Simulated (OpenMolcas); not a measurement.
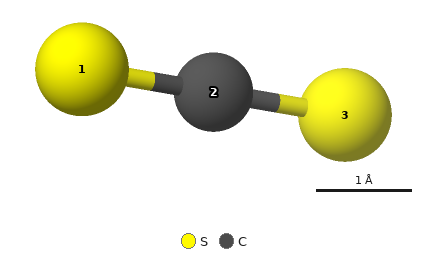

*The input geometry (ball-and-stick view, seen at a tilt; atoms are numbered from 1 in the order of the input).*

Bond lengths as drawn: C–S 1.55 Å.

**CS$_{2}$: single-point calculation (part 1 of 2)**

The run: single-point calculation of CS$_{2}$, SMILES S=C=S. Method and program: CASSCF/ANO-RCC-VDZ, DKH2 (OpenMolcas 26.06).

The geometry comes from this level: PBE0-D4/def2-TZVP.

### The input
```
&gateway
 coord=input.xyz
 basis=ANO-RCC-MB
 group=NoSym

&seward

&rasscf
 fileorb=$CurrDir/step1.ScfOrb
 alter=2
 1 13 19
 1 20 23
 spin=1
 nactel=2 0 0
 inactive=18
 ras2=2
 orblisting=Nothing
>>> COPY $Project.RunFile RUNFIL1
>>> COPY $Project.RasOrb INPORB

&gateway
 coord=input.xyz
 basis=ANO-RCC-VDZ
 group=NoSym
 ricd

&seward
>>> COPY $Project.RunFile RUNFIL2

&expbas

&rasscf
 fileorb=$Project.ExpOrb
 spin=1
 nactel=2 0 0
 inactive=18
 ras2=2
 orblisting=Nothing
 orbappear=Compact
```

### File input.xyz
```
3

S      1.357000    -0.156000     0.729100
C      0.000000     0.000000     0.000000
S     -1.357000     0.156000    -0.729100
```

Run on 1 thread of Intel Xeon @ 2.90GHz (Ice Lake), 64 GiB of memory available, shared host.

Launched with:
```bash
export MOLCAS_MEM=1860
pymolcas step2.inp > step2.log
```

### Output
```
--- Start Module: gateway ---

                                              &GATEWAY

                       available to each process: 1.9 GB of memory, 1 thread

++    Symmetry information:
      ---------------------

                    Character Table for C1

                             E
                    a        1  x, y, xy, Rz, z, xz, Ry, yz, Rx, I
--

++    Basis set information:
      ----------------------

      Basis set label: S.ANO-RCC...3S2P.

      Electronic valence basis set:
      ------------------
      Associated Effective Charge  16.000000 au
      Associated Actual Charge     16.000000 au
      Nuclear Model: Point charge

      Shell  nPrim  nBasis  Cartesian Spherical Contaminant
         s      17       3        X
         p      12       2        X

      Basis set label: C.ANO-RCC...2S1P.

      Electronic valence basis set:
      ------------------
      Associated Effective Charge   6.000000 au
      Associated Actual Charge      6.000000 au
      Nuclear Model: Point charge

      Shell  nPrim  nBasis  Cartesian Spherical Contaminant
         s      14       2        X
         p       9       1        X

      Basis set label: S.ANO-RCC...3S2P.

      Electronic valence basis set:
      ------------------
      Associated Effective Charge  16.000000 au
      Associated Actual Charge     16.000000 au
      Nuclear Model: Point charge

      Shell  nPrim  nBasis  Cartesian Spherical Contaminant
         s      17       3        X
         p      12       2        X
--

++    Molecular structure info:
      -------------------------

                    ************************************************
                    **** Cartesian Coordinates / bohr, angstrom ****
                    ************************************************

     Center  Label                x              y              z                     x              y              z
        1      S1               2.564358      -0.294797       1.377799              1.357000      -0.156000       0.729100
        2      C2               0.000000       0.000000       0.000000              0.000000       0.000000       0.000000
        3      S3              -2.564358       0.294797      -1.377799             -1.357000       0.156000      -0.729100

                    ***************************************
                    *    InterNuclear Distances / bohr    *
                    ***************************************

               1 S1            2 C2            3 S3
    1 S1       0.000000
    2 C2       2.925948        0.000000
    3 S3       5.851895        2.925948        0.000000

                    *******************************************
                    *    InterNuclear Distances / angstrom    *
                    *******************************************

               1 S1            2 C2            3 S3
    1 S1       0.000000
    2 C2       1.548345        0.000000
    3 S3       3.096690        1.548345        0.000000

                    **************************************
                    *    Valence Bond Angles / degree    *
                    **************************************
                          Atom centers                 Phi
                      1 S1       2 C2       3 S3       180.00
--

            Nuclear Potential Energy            109.36627336 au

--- Stop Module: gateway /rc=_RC_ALL_IS_WELL_ ---

--- Start Module: seward ---

                                              &SEWARD

                       available to each process: 1.9 GB of memory, 1 thread

               SEWARD will generate:
                  Multipole Moment integrals up to order  2
                  Kinetic Energy integrals
                  Nuclear Attraction integrals (point charge)
                  One-Electron Hamiltonian integrals
                  Velocity integrals
                  Relativistic Douglas-Kroll-Hess integrals:
                    - Parametrization         : EXP
                    - DKH order of Hamiltonian: 2
                    - DKH order of Properties : 0
                         - multipole moment operators
                         - electric potential operators
                         - contact operators
                  Orbital angular momentum around (  0.0000   0.0000   0.0000 )
                  Velocity quadrupole around (  0.0000   0.0000   0.0000 )
                  Atomic mean-field integrals
                  Two-Electron Repulsion integrals

                   Integrals are discarded if absolute value <: 1.00E-14
                   Integral cutoff threshold is set to       <: 1.00E-16

            Nuclear Potential Energy            109.36627336 au

      Basis set specifications :
      Symmetry species         a
      Basis functions           23

--- Stop Module: seward /rc=_RC_ALL_IS_WELL_ ---
--- Module seward spent 1 second ---

--- Start Module: rasscf ---

                                              &RASSCF

                       available to each process: 1.9 GB of memory, 1 thread

      Header of the ONEINT file:
      --------------------------

      OrdInt status: non-squared

      Cartesian coordinates in angstrom:
      -----------------------------------------------------
      No.  Label        X            Y            Z
      -----------------------------------------------------
       1   S1         1.35700000  -0.15600000   0.72910000
       2   C2         0.00000000   0.00000000   0.00000000
       3   S3        -1.35700000   0.15600000  -0.72910000
      -----------------------------------------------------
      Nuclear repulsion energy =  109.36627336

++    Wave function specifications:
      -----------------------------

      Number of closed shell electrons          36
      Number of electrons in active shells       2
      Max number of holes in RAS1 space          0
      Max nr of electrons in RAS3 space          0
      Number of inactive orbitals               18
      Number of active orbitals                  2
      Number of secondary orbitals               3
      Spin quantum number                      0.0
      State symmetry                             1
--

++    Orbital specifications:
      -----------------------

      Symmetry species                           1
                                                 a
      Frozen orbitals                            0
      Inactive orbitals                         18
      Active orbitals                            2
      RAS1 orbitals                              0
      RAS2 orbitals                              2
      RAS3 orbitals                              0
      Secondary orbitals                         3
      Deleted orbitals                           0
      Number of basis functions                 23
--

++    CI expansion specifications:
      ----------------------------

      Number of CSFs                             3
      Number of spin combinations                3
      Number of determinants                     4
      Number of root(s) required                 1
      Root chosen for geometry opt.              1
      CI root used                               1

      highest root included in the CI            1
      max. size of the explicit Hamiltonian      3
--

++    Optimization specifications:
      ----------------------------

      RASSCF algorithm: Conventional
      Maximum number of macro iterations       200
      Maximum number of SX iterations          100
      Threshold for RASSCF energy            1.000E-08
      Threshold for max MO rotation          1.000E-01
      Threshold for max BLB element          1.000E-04
      Level shift parameter                  5.000E-01
      Make Quasi-Newton update
--

      The MO-coefficients are taken from the file:
      step1.ScfOrb
      Title: SCF orbitals

      Total molecular charge    0.00

      Molecular orbitals exchanged:
        In symmetry  1 :  13  19
        In symmetry  1 :  20  23

      ************************************************************************************************************************
      *                                            Wave function control section                                             *
      ************************************************************************************************************************

                                         RASSCF iterations: Energy and convergence statistics
                                         ----------------------------------------------------

          iter iter root      energy       change     param      element    value   shift minimum  type update hh:mm:ss
 Nr of preliminary CI iterations:   1
        1   1    5    1  -834.93497387    0.00E+00   6.04E-01*  15  19 1 -1.70E-03*  0.05   0.00    SX    NO    0:00:00
        2   1    5    1  -834.93830340   -3.33E-03* -2.25E-01*  15  19 1 -2.64E-03*  0.05   0.00    SX    NO    0:00:00
        3   1    4    1  -834.93923904   -9.36E-04* -8.35E-02   15  20 1 -3.62E-03*  0.05   0.00    SX    NO    0:00:00
        4   1    4    1  -834.93940058   -1.62E-04*  3.28E-02   15  20 1 -2.24E-03*  0.05   0.00    SX    NO    0:00:00
        5   1    4    1  -834.93942796   -2.74E-05* -2.06E-02   15  20 1 -1.06E-03*  0.05   1.66    LS   YES    0:00:00
        6   1    4    1  -834.93943341   -5.45E-06*  1.61E-03   16  23 1 -2.94E-04*  0.05   1.08    QN   YES    0:00:00
        7   1    3    1  -834.93943377   -3.61E-07* -1.74E-04   14  22 1 -1.69E-04*  0.05   0.97    QN   YES    0:00:00
        8   1    3    1  -834.93943378   -1.33E-08* -2.37E-04   17  21 1 -8.88E-05   0.05   0.99    QN   YES    0:00:00
        9   1    3    1  -834.93943379   -9.82E-09  -9.33E-05   14  22 1  8.51E-05   0.05   0.68    QN   YES    0:00:00
      Convergence after  9 iterations
       10   1    3    1  -834.93943380   -6.80E-09  -9.33E-05   14  22 1  3.71E-05   0.05   0.68    QN   YES    0:00:00

      ************************************************************************************************************************
                                                      Wave function printout:
                       occupation of active orbitals, and spin coupling of open shells (u,d: Spin up or down)
      ************************************************************************************************************************

      Note: transformation to natural orbitals
      has been made, which may change the order of the CSFs.

      printout of CI-coefficients larger than  0.05 for root  1
      energy=    -834.939434
      conf/sym  11     Coeff  Weight
             1  20   0.99854 0.99709
             3  02  -0.05396 0.00291

      Natural orbitals and occupation numbers for root  1
      sym 1:   1.994176   0.005824

      ************************************************************************************************************************
      *                                                    Final results                                                     *
      ************************************************************************************************************************

++    Final optimization conditions:
      ------------------------------

      Average CI energy                            -834.93943380
      RASSCF energy for state  1                   -834.93943380
      Super-CI energy                                -0.00000001
      RASSCF energy change                           -0.00000001
      Max change in MO coefficients              -8.489E-05
      Max non-diagonal density matrix element    -9.327E-05
      Maximum BLB matrix element                  3.715E-05
      (orbital pair  14,  22 in symmetry   1)
      Norm of electronic gradient            6.921E-05
--

      Final state energy(ies):
      ------------------------

::    RASSCF root number  1 Total energy:   -834.93943380
      Von Neumann Entropy (Root   1) =  0.02872

      Mulliken population analysis for root number:  1
      -----------------------------------------------

++    Molecular charges:
      ------------------

      Mulliken charges per centre
      ---------------------------

                S1      C2      S3
      Total   15.8775  6.2449 15.8775

      N-E      0.1225 -0.2449  0.1225

      Total electronic charge=   38.000000

      Total            charge=   -0.000000
--

      Expectation values of various properties for root number:  1
      -----------------------------------------------------------

++    Molecular properties:
      ---------------------

      Charge (e):
                      =   -0.0000
      Dipole Moment (debye):
      Origin of the operator (angstrom)=    0.0000    0.0000    0.0000
                   X=  9.7638E-12               Y= -1.1329E-12               Z=  4.9682E-12           Total=  1.1014E-11
      Quadrupole Moment (debye*angstrom):
      Origin of the operator (angstrom)=    0.0000    0.0000    0.0000
                  XX= -3.4530E+01              XY=  1.0179E-01              XZ= -4.7573E-01              YY= -3.3656E+01
                  YZ=  5.4689E-02              ZZ= -3.3900E+01
      In traceless form (debye*angstrom)
                  XX= -7.5177E-01              XY=  1.5268E-01              XZ= -7.1359E-01              YY=  5.5881E-01
                  YZ=  8.2034E-02              ZZ=  1.9296E-01
--

      LoProp population analysis for root number:  1
      -----------------------------------------------

++    LoProp analysis:
      ----------------

++    Static properties:
      ------------------

      LoProp Charges per center

                   S1       C2       S3
      Nuclear     16.0000   6.0000  16.0000
      Electronic -15.9294  -6.1412 -15.9294

      Total        0.0706  -0.1412   0.0706
--

      Natural Bond Order analysis for root number:  1
```

Timing: the OpenMolcas run behind this (3 atoms in its input) took 5.4 s (wall time) on one thread of Intel Xeon Platinum 8375C (Ice Lake). The machine was shared with other jobs, which can slow a run.
